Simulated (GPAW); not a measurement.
# Property calculation, with input and output: P2H2

- system: P2H2 (phosphanylidenephosphane), SMILES P=P
- method: PBE/real-space grid, RKS, scalar-relativistic datasets (GPAW 26.7.0)

The geometry comes from this level: GFN2-xTB.

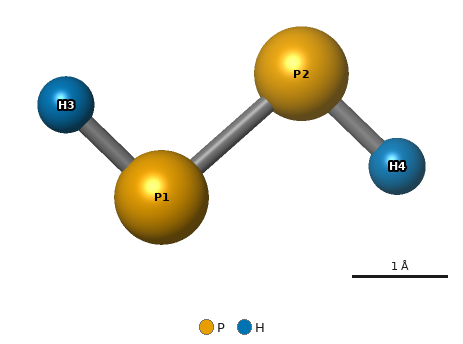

*The input geometry (ball-and-stick view, seen at a tilt; atoms are numbered from 1 in the order of the input).*

Bond lengths as drawn: H–P 1.40 Å and P–P 2.02 Å.

### The input (run_sp.py)
```python
import numpy as np
from ase import Atoms
from ase.units import Debye
from gpaw import GPAW

mol = Atoms(["P", "P", "H", "H"],
    positions=[[ -0.024370,  -1.003630,   0.088350],
               [  0.024420,   1.003540,  -0.088260],
               [  1.037260,  -1.067570,   1.003320],
               [ -1.037310,   1.067660,  -1.003410]])
mol.center(vacuum=4.5)

calc = GPAW(mode="fd", h=0.18, xc="PBE", maxiter=150, txt="-")
mol.calc = calc

energy = mol.get_potential_energy()
print(f"Energy = {energy:.5f} eV")
forces = mol.get_forces()
print("Forces (eV/Ang)")
for symbol, f in zip(mol.symbols, forces):
    print(f'{symbol:2} {f[0]:9.4f} {f[1]:9.4f} {f[2]:9.4f}')
dipole = mol.get_dipole_moment() / Debye
print(f"Dipole: {np.linalg.norm(dipole):.3f} D")
homo, lumo = calc.get_homo_lumo()
print(f"HOMO = {homo:.3f} eV")
print(f"LUMO = {lumo:.3f} eV")
print(f"Gap                     {lumo - homo:.3f} eV")
```

Machine: 1 thread of Intel Xeon (Granite Rapids), 176 GiB of memory available, shared host.

Run as:
```bash
python run_sp.py
```

### Output
```
__  _  _
 | _ |_)|_||  |
 |__||  | ||/\| - 26.7.0

units:  Angstrom and eV
cores:  1
OpenMP: False

Versions:
  Python: 3.12.14
  ASE:    3.29.0
  Numpy:  2.5.5
  Scipy:  1.18.1
  Libxc:  7.0.0

        _gpaw.cpython-312-x86_64-linux-gnu.so

Input parameters:
  mode=FD(),
  h=0.18,
  maxiter=150,
  xc=XC(name='PBE')

Diagonalizing LCAO Hamiltonian
Converting LCAO to fd mode
        .--------------------------.
       /|                          |
      / |                          |
     /  |                          |
    /   |                          |
   /    |                          |
  /     |                          |
 *      |                          |
 |      |                          |
 |      |                          |
 |      |          PH              |
 |      |       HP                 |
 |      |                          |
 |      |                          |
 |      .--------------------------.
 |     /                          /
 |    /                          /
 |   /                          /
 |  /                          /
 | /                          /
 |/                          /
 *--------------------------*

Atoms  # Å, Bohr magnetons
|   | symbol |        x |        y |        z |    initial magnetic moments |
|---|--------|----------|----------|----------|-----------------------------|
| 0 |      P | 5.512940 | 4.563940 | 5.591760 | ( 0.0000,  0.0000,  0.0000) |
| 1 |      P | 5.561730 | 6.571110 | 5.415150 | ( 0.0000,  0.0000,  0.0000) |
| 2 |      H | 6.574570 | 4.500000 | 6.506730 | ( 0.0000,  0.0000,  0.0000) |
| 3 |      H | 4.500000 | 6.635230 | 4.500000 | ( 0.0000,  0.0000,  0.0000) |

Unit cell  # Å
| periodic |         x |         y |         z |   lengths |    angles |
|----------|-----------|-----------|-----------|-----------|-----------|
|       no | 11.074570 |  0.000000 |  0.000000 | 11.074570 | 90.000000 |
|       no |  0.000000 | 11.135230 |  0.000000 | 11.135230 | 90.000000 |
|       no |  0.000000 |  0.000000 | 11.006730 | 11.006730 | 90.000000 |

Number of symmetries: 1
Symmetry operations  # r_c * U_cc + t_c -> r_c
|   | kind |            matrix            |
|---|------|------------------------------|
| 0 |  E   |  1, 0, 0,  0, 1, 0,  0, 0, 1 |

BZ-sampling:
  Number of BZ points: 1
  Number of IBZ points: 1

  Monkhorst-Pack size: [1, 1, 1]
  Monkhorst-Pack shift: [0, 0, 0]

K-points  # in reciprocal-cell coordinates
|   |                                coordinates |     weight |
|---|--------------------------------------------|------------|
| 0 | (  0.00000000,   0.00000000,   0.00000000) | 1.00000000 |

Uniform wave function grid shape: (np.int64(59), np.int64(59), np.int64(59))
Spin-components: 1 (collinear spins)
Bands:           10
Projectors:      16
Spin-degeneracy: 2
Datatype:        float64

  Storage: CPU
  Wave functions: 16_430_320 bytes (16_430_320 per core)

Parallelization:
  kpt:    1
  domain: 1
  band:   1

Density:
  Valence electrons: 12.0
  Components: 1
  Grid points: [60 60 60]
  Charge: 0.0  # |e|

Potential:
  Grid points: [60 60 60]

species:
  P:
    name:    Phosphorus
    Z:       15.0
    valence: 5
    core:    10
    charge:  0.0  # [|e|]
    file:    P.PBE.gz
    compensation charges:
      type: gauss
      rc: 0.30  # [Å]
      lmax: 2
    cutoffs:
      filter: 1.69  # [Å]
      core: 1.81  # [Å]
    projectors
    | kind |    occ | energy [eV] | rcut [Å] |
    |------|--------|-------------|----------|
    |   3s |  2.000 |     -13.968 |    0.953 |
    |   3p |  3.000 |      -5.506 |    0.953 |
    |    s |        |      13.244 |    0.953 |
    |    p |        |      21.705 |    0.953 |
    |    d |        |       0.000 |    0.953 |

    Using partial waves for P as LCAO basis

  H:
    name:    Hydrogen
    Z:       1.0
    valence: 1
    core:    0
    charge:  0.0  # [|e|]
    file:    H.PBE.gz
    compensation charges:
      type: gauss
      rc: 0.15  # [Å]
      lmax: 2
    cutoffs:
      filter: 0.85  # [Å]
      core: 0.53  # [Å]
    projectors
    | kind |    occ | energy [eV] | rcut [Å] |
    |------|--------|-------------|----------|
    |   1s |  1.000 |      -6.494 |    0.476 |
    |    s |        |      20.717 |    0.476 |
    |    p |        |       0.000 |    0.476 |

    Using partial waves for H as LCAO basis

Reference energy: -18630.807642  # eV

eigensolver:
  PPCG
  Converge bands: occupied
  niter=2

density mixing:
  MSR1-Mixer
  Pratt-step length: 0.05
  Maximum mixing coefficient: 0.75
  Old densities: 10
  SVD Regularization: 0.005
  Good broyden scale: 1.0
  Trust region scale: 1.0
  Backstep threshold: 4.0
  History deletion threshold: 6.0
  Fourier metric: weight=20.0, sigma=0.015

occupation numbers:
  # Zero width

FastPoissonSolver using
    Stencil: 6*3+1=19 point O(h^6) finite-difference Laplacian
    FFT axes: []
    FST axes: [np.int64(0), np.int64(1), np.int64(2)]

xc functional:
  name: PBE with 2 nearest neighbor stencil
interpolation: tri-quintic # 5. degree polynomial

Initialization done in: 1.467 s

convergence criteria:
- Maximum [total energy] change in last 3 cyles: 0.0005 eV / valence electron
- Maximum integral of absolute [dens]ity change: 0.0001 electrons / valence electron
- Maximum integral of absolute [eigenst]ate change: 4e-08 eV^2 / valence electron
maximum number of iterations: 150

SCF iterations
|iter     |     time |      energy | eigst |  dens |
|---------|----------|-------------|-------|-------|
|iter:   1| 00:00:02 |  -16.931084 | +1.08 |       |
|iter:   2| 00:00:03 |  -16.916282 | +0.04 | -0.77 |
|iter:   3| 00:00:03 |  -16.300064 | +0.39 | -0.80 |
|iter:   4| 00:00:04 |  -16.224322 | -0.34 | -1.23 |
|iter:   5| 00:00:05 |  -16.226377 | -1.04 | -1.66 |
|iter:   6| 00:00:05 |  -16.227301c| -2.10 | -2.20 |
|iter:   7| 00:00:06 |  -16.227468c| -2.98 | -2.59 |
|iter:   8| 00:00:07 |  -16.227472c| -3.66 | -3.24 |
|iter:   9| 00:00:08 |  -16.227474c| -4.36 | -3.51 |
|iter:  10| 00:00:08 |  -16.227474c| -4.98 | -3.82 |
|iter:  11| 00:00:09 |  -16.227474c| -5.91 | -4.35c|
|iter:  12| 00:00:10 |  -16.227474c| -6.50 | -4.94c|
|iter:  13| 00:00:11 |  -16.227474c| -7.28 | -5.35c|
|iter:  14| 00:00:11 |  -16.227474c| -7.62c| -5.75c|

Converged in 14 steps
SCF loop duration: 10.289 s (0.735 s/step)
Energy contributions relative to reference atoms: (reference = -18630.807642)

Energy contributions:
  Kinetic:          21.972102
  Coulomb:         -23.797641
  Zero:             -0.049940
  External:          0.000000
  Xc:              -14.351995
  Entropy:           0.000000
  Spinorbit:         0.000000
  ----------------------------
  Free energy:     -16.227474
  Extrapolated:    -16.227474

dipole moment: (0.000023, -0.000013, 0.000021)  # |e|*Ang

Fermi level: -5.030
Eigenvalues  # (at kpt = [0.000, 0.000, 0.000])
| band index |      eig [eV] | occ [0-2] |
|------------|---------------|-----------|
|          0 |       -17.273 |     2.000 |
|          1 |       -13.610 |     2.000 |
|          2 |        -8.935 |     2.000 |
|          3 |        -8.840 |     2.000 |
|          4 |        -6.945 |     2.000 |
|          5 |        -6.343 |     2.000 |
|          6 |        -3.716 |     0.000 |
|          7 |        -0.744 |     0.000 |
|          8 |        -0.364 |     0.000 |
|          9 |         0.105 |     0.000 |

Gap: 2.627 eV
Transition (v -> c):
  (s=0, k=0, n=5, [0.00, 0.00, 0.00]) -> (s=0, k=0, n=6, [0.00, 0.00, 0.00])
No difference between direct/indirect transitions
vacuum-level: 0.000  # V
Energy = -16.22747 eV

Forces  # eV/Ang
|        x |        y |        z |
|----------|----------|----------|
| -0.68630 | -0.60111 | -0.51236 |  # P    0
|  0.68305 |  0.60155 |  0.50931 |  # P    1
|  0.56777 |  0.04891 |  0.48167 |  # H    2
| -0.56447 | -0.04924 | -0.47869 |  # H    3

Force computation time: 0.035  # s
Forces (eV/Ang)
P    -0.6863   -0.6011   -0.5124
P     0.6831    0.6016    0.5093
H     0.5678    0.0489    0.4817
H    -0.5645   -0.0492   -0.4787
Dipole: 0.000 D
HOMO = -6.343 eV
LUMO = -3.716 eV
Gap                     2.627 eV
```

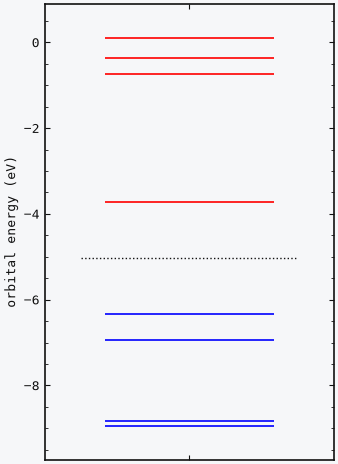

*Orbital energies near the frontier; the dotted line parts filled from empty levels, and levels within 0.02 eV of each other stand side by side.*

Highest filled −6.34 eV, lowest empty −3.72 eV, 2.62 eV apart.

### Summary

| quantity | value |
| --- | --- |
| outcome | converged |
| energy relative to the program's reference atoms | −16.2275 eV |
| largest force | 1.046 eV/Å |
| HOMO | −6.34 eV |
| LUMO | −3.72 eV |
| dipole moment | 0.00 D |
| wall time | 12 s |
| peak memory | 0.48 GiB |
